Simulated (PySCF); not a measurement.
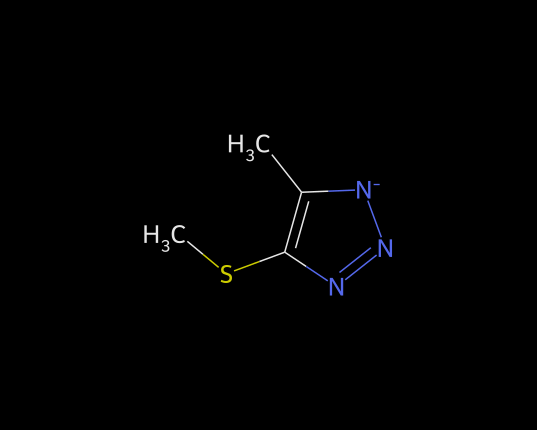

Charge −1, singlet. Computed geometry: GFN2-xTB optimisation. No frequency run is at hand to confirm it as a minimum. Level of theory: ωB97X-D/def2-SVPD, gas phase (PySCF 2.14.0).

What does the calculation give?

The species is C4H6N3S(-) (`CSc1nn[n-]c1C`).
- HOMO energy (Kohn–Sham orbital): −2.98 eV
- mean static polarisability: 95.6 bohr³

The TDDFT wB97X-D/def2-SVPD run behind this (14 atoms in its input) took 97 s of wall time on one thread (processor not recorded).
